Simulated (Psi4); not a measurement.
# Run report: PO, single-point calculation

- system: PO (Phosphorus monoxide), multiplicity 2
- method: PBE0/def2-TZVPP, UKS (Psi4 1.11)

The geometry comes from this level: GFN2-xTB.

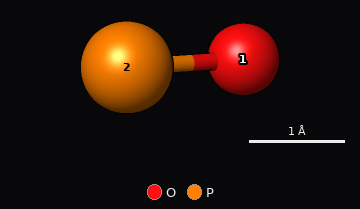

**Figure 1.** The structure as given in the input (ball-and-stick view, seen at a tilt; atoms are numbered from 1 in the order of the input). Bond lengths as drawn: O–P 1.46 Å.

Input (calc.in)
```
memory 1600 MB

molecule {
  0 2
  O      0.000000     0.000000     0.000000
  P      0.000000     0.000000     1.455090
  symmetry c1
}

set {
  basis     def2-TZVPP
  reference uks
  scf_type  df
  guess     gwh
}

e_tot = energy('pbe0')
```

Hardware: 1 thread of Intel Xeon (Granite Rapids), 16 GiB of memory available, shared host.

Run as:
```bash
psi4 -n 1 calc.in calc.out
```

What the program printed
```
Psi4 1.11 release

   => Loading Basis Set <=

    Name: DEF2-TZVPP
    Role: ORBITAL
    Keyword: BASIS

         ---------------------------------------------------------
                                   SCF
                              UKS Reference
                        1 Threads,   1525 MiB Core
         ---------------------------------------------------------

  ==> Geometry <==

    Molecular point group: c1
    Full point group: C_inf_v

    Geometry (in Angstrom), charge = 0, multiplicity = 2:

       Center              X                  Y                   Z               Mass
    ------------   -----------------  -----------------  -----------------  -----------------
         O            0.000000000000     0.000000000000    -0.959567409422    15.994914619570
         P            0.000000000000     0.000000000000     0.495522590578    30.973761998420

  Running in c1 symmetry.

  Rotational constants: A = ************  B =      0.75483  C =      0.75483 [cm^-1]
  Rotational constants: A = ************  B =  22629.23788  C =  22629.23788 [MHz]
  Nuclear repulsion =   43.640781862565198

  Charge       = 0
  Multiplicity = 2
  Electrons    = 23
  Nalpha       = 12
  Nbeta        = 11

  ==> Algorithm <==

  SCF Algorithm Type is DF.
  DIIS enabled.
  MOM disabled.
  Fractional occupation disabled.
  Guess Type is GWH.
  Energy threshold   = 1.00e-06
  Density threshold  = 1.00e-06
  Integral threshold = 1.00e-12

  ==> Primary Basis <==

  Basis Set: DEF2-TZVPP
    Blend: DEF2-TZVPP
    Number of shells: 25
    Number of basis functions: 73
    Number of Cartesian functions: 84
    Spherical Harmonics?: true
    Max angular momentum: 3

  ==> DFT Potential <==

   => LibXC <=

    Version 7.1.2

   => Composite Functional: PBE0 <=

    PBE0 Hyb-GGA Exchange-Correlation Functional

    Deriv               =              1
    GGA                 =           TRUE
    Meta                =          FALSE

    Exchange Hybrid     =           TRUE
    MP2 Hybrid          =          FALSE

   => Exchange Functionals <=

    0.7500   Perdew, Burke & Ernzerhof

   => Exact (HF) Exchange <=

    0.2500               HF

   => Correlation Functionals <=

    1.0000   Perdew, Burke & Ernzerhof

   => LibXC Density Thresholds  <==

    XC_HYB_GGA_XC_PBEH:  1.00E-15

   => Molecular Quadrature <=

    Radial Scheme          =       TREUTLER
    Pruning Scheme         =           NONE
    Nuclear Scheme         =       TREUTLER

    Blocking Scheme        =         OCTREE
    BS radius alpha        =              1
    Pruning alpha          =              1
    Radial Points          =             75
    Spherical Points       =            302
    Total Points           =          42968
    Total Blocks           =            395
    Max Points             =            254
    Max Functions          =             72
    Weights Tolerance      =       1.00E-15

   => Loading Basis Set <=

    Name: (DEF2-TZVPP AUX)
    Role: JKFIT
    Keyword: DF_BASIS_SCF

  ==> Integral Setup <==

  DFHelper Memory: AOs need 0.010 GiB; user supplied 1.038 GiB.
  SCF_SUBTYPE=INCORE selected. In-core MEM_DF algorithm will be used.
  Using in-core AOs.

  ==> MemDFJK: Density-Fitted J/K Matrices <==

    J tasked:                   Yes
    K tasked:                   Yes
    wK tasked:                   No
    Memory [MiB]:              1063
    Algorithm:                 Core
    Schwarz Cutoff:           1E-12
    Mask sparsity (%):       0.2252
    Fitting Condition:        1E-10

   => Auxiliary Basis Set <=

  Basis Set: (DEF2-TZVPP AUX)
    Blend: DEF2-UNIVERSAL-JKFIT
    Number of shells: 63
    Number of basis functions: 205
    Number of Cartesian functions: 248
    Spherical Harmonics?: true
    Max angular momentum: 4

  Cached 100.0% of DFT collocation blocks in 0.079 [GiB].

  Minimum eigenvalue in the overlap matrix is 3.4606875919E-03.
  Reciprocal condition number of the overlap matrix is 7.9693908513E-04.
    Using symmetric orthogonalization.

  ==> Pre-Iterations <==

  SCF Guess: Generalized Wolfsberg-Helmholtz applied to core Hamiltonian.

   -------------------------------------------------------
    Irrep   Nso     Nmo     Nalpha   Nbeta   Ndocc  Nsocc
   -------------------------------------------------------
     A         73      73      12      11      11       1
   -------------------------------------------------------
    Total      73      73      12      11      11       1
   -------------------------------------------------------

  ==> Iterations <==

                           Total Energy        Delta E     RMS |[F,P]|

   @DF-UKS iter   1:  -391.85024925359863   -3.91850e+02   2.33956e-01 ADIIS
   @DF-UKS iter   2:  -408.05525814181340   -1.62050e+01   7.23888e-02 DIIS/ADIIS
   @DF-UKS iter   3:  -401.84136169354605    6.21390e+00   6.34166e-02 DIIS/ADIIS
   @DF-UKS iter   4:  -415.35579344677848   -1.35144e+01   2.20247e-02 DIIS/ADIIS
   @DF-UKS iter   5:  -415.00036236834893    3.55431e-01   2.32286e-02 DIIS/ADIIS
   @DF-UKS iter   6:  -416.35528313033484   -1.35492e+00   2.74869e-03 DIIS/ADIIS
   @DF-UKS iter   7:  -416.37316211505203   -1.78790e-02   3.71276e-04 DIIS/ADIIS
   @DF-UKS iter   8:  -416.37334212418779   -1.80009e-04   2.19745e-04 DIIS/ADIIS
   @DF-UKS iter   9:  -416.37343369176273   -9.15676e-05   5.10596e-05 DIIS
   @DF-UKS iter  10:  -416.37344005885876   -6.36710e-06   7.28532e-06 DIIS
   @DF-UKS iter  11:  -416.37344033013790   -2.71279e-07   1.94590e-06 DIIS
   @DF-UKS iter  12:  -416.37344039550260   -6.53647e-08   1.12637e-06 DIIS
   @DF-UKS iter  13:  -416.37344042367675   -2.81742e-08   2.44408e-07 DIIS
  Energy and wave function converged.

  ==> Post-Iterations <==

   Electrons on quadrature grid:
      Nalpha   =   12.0000015502 ; deviation = 1.550e-06
      Nbeta    =   11.0000012054 ; deviation = 1.205e-06
      Ntotal   =   23.0000027556 ; deviation = 2.756e-06

   @Spin Contamination Metric:   5.757573543E-03
   @S^2 Expected:                7.500000000E-01
   @S^2 Observed:                7.557575735E-01
   @S   Expected:                5.000000000E-01
   @S   Observed:                5.000000000E-01

    Orbital Energies [Eh]
    ---------------------

    Alpha Occupied:

       1A    -77.276162     2A    -19.241525     3A     -6.669958
       4A     -4.807878     5A     -4.805746     6A     -4.801537
       7A     -1.062493     8A     -0.574268     9A     -0.431086
      10A     -0.413384    11A     -0.408077    12A     -0.210615

    Alpha Virtual:

      13A     -0.119562    14A      0.025129    15A      0.221886
      16A      0.226201    17A      0.240074    18A      0.242423
      19A      0.245732    20A      0.276941    21A      0.361880
      22A      0.371144    23A      0.449754    24A      0.508283
      25A      0.508773    26A      0.636081    27A      0.809499
      28A      1.156457    29A      1.158708    30A      1.172321
      31A      1.173331    32A      1.183829    33A      1.185705
      34A      1.266339    35A      1.296874    36A      1.297664
      37A      1.411944    38A      1.415995    39A      1.465214
      40A      1.465881    41A      1.519164    42A      1.720789
      43A      1.721954    44A      1.836449    45A      2.148692
      46A      2.156572    47A      2.157366    48A      2.759000
      49A      2.761885    50A      2.871002    51A      3.561939
      52A      5.113515    53A      5.113552    54A      5.120582
      55A      5.125724    56A      5.165238    57A      5.165591
      58A      5.486719    59A      5.625039    60A      5.625944
      61A      5.918062    62A      5.923389    63A      6.079601
      64A      6.262854    65A      6.263630    66A      6.684392
      67A      6.684748    68A      6.870107    69A      7.243415
      70A      7.248011    71A      8.000001    72A     15.149249
      73A     43.475037

    Beta Occupied:

       1A    -77.272643     2A    -19.234322     3A     -6.666479
       4A     -4.805929     5A     -4.799866     6A     -4.793071
       7A     -1.048770     8A     -0.545227     9A     -0.408783
      10A     -0.389664    11A     -0.385781

    Beta Virtual:

      12A     -0.108387    13A     -0.071305    14A      0.035971
      15A      0.232388    16A      0.252722    17A      0.253744
      18A      0.276203    19A      0.280464    20A      0.290762
      21A      0.374023    22A      0.400880    23A      0.455288
      24A      0.510429    25A      0.520914    26A      0.644427
      27A      0.817936    28A      1.173715    29A      1.181469
      30A      1.182909    31A      1.194901    32A      1.201133
      33A      1.201217    34A      1.278794    35A      1.336106
      36A      1.336339    37A      1.422204    38A      1.454107
      39A      1.468050    40A      1.495130    41A      1.529702
      42A      1.738422    43A      1.738714    44A      1.846218
      45A      2.154234    46A      2.159358    47A      2.177883
      48A      2.765251    49A      2.786344    50A      2.880741
      51A      3.567108    52A      5.119515    53A      5.126836
      54A      5.130546    55A      5.137802    56A      5.174826
      57A      5.175041    58A      5.493275    59A      5.634586
      60A      5.634788    61A      5.919307    62A      5.936956
      63A      6.085717    64A      6.286992    65A      6.287272
      66A      6.687446    67A      6.707450    68A      6.878674
      69A      7.246922    70A      7.269677    71A      8.005944
      72A     15.154860    73A     43.481304

    Final Occupation by Irrep:
              A
    DOCC [    11 ]
    SOCC [     1 ]
    NA   [    12 ]
    NB   [    11 ]

  @DF-UKS Final Energy:  -416.37344042367675

   => Energetics <=

    Nuclear Repulsion Energy =             43.6407818625651984
    One-Electron Energy =                -662.0291515508325801
    Two-Electron Energy =                 225.9070230338505780
    DFT Exchange-Correlation Energy =     -23.8920937692599722
    Empirical Dispersion Energy =           0.0000000000000000
    VV10 Nonlocal Energy =                  0.0000000000000000
    Total Energy =                       -416.3734404236768114

  UHF NO Occupations:
  HONO-2 :   10  A 1.9992262
  HONO-1 :   11  A 1.9980300
  HONO-0 :   12  A 1.0000000
  LUNO+0 :   13  A 0.0019700
  LUNO+1 :   14  A 0.0007738
  LUNO+2 :   15  A 0.0000800
  LUNO+3 :   16  A 0.0000454

Computation Completed

Properties will be evaluated at   0.000000,   0.000000,   0.000000 [a0]

Properties computed using the SCF density matrix

 Multipole Moments:

 ------------------------------------------------------------------------------------
     Multipole            Electronic (a.u.)      Nuclear  (a.u.)        Total (a.u.)
 ------------------------------------------------------------------------------------

 L = 1.  Multiply by 2.5417464519 to convert [e a0] to [Debye]
 Dipole X            :          0.0000000            0.0000000            0.0000000
 Dipole Y            :         -0.0000000            0.0000000           -0.0000000
 Dipole Z            :          1.2416800           -0.4605270            0.7811529
 Magnitude           :                                                    0.7811529

 ------------------------------------------------------------------------------------

	total time  =          2 seconds =       0.03 minutes

    Psi4 run time: 0:00:01.92
```

Results in brief

```json
{"quantity": "outcome", "value": "converged"}
{"quantity": "total energy", "value": "−416.373440 hartree"}
{"quantity": "basis functions", "value": "73"}
{"quantity": "⟨S²⟩", "value": "0.756"}
{"quantity": "dipole moment", "value": "1.99 D"}
{"quantity": "wall time", "value": "2.8 s"}
{"quantity": "peak memory", "value": "0.28 GiB"}
```
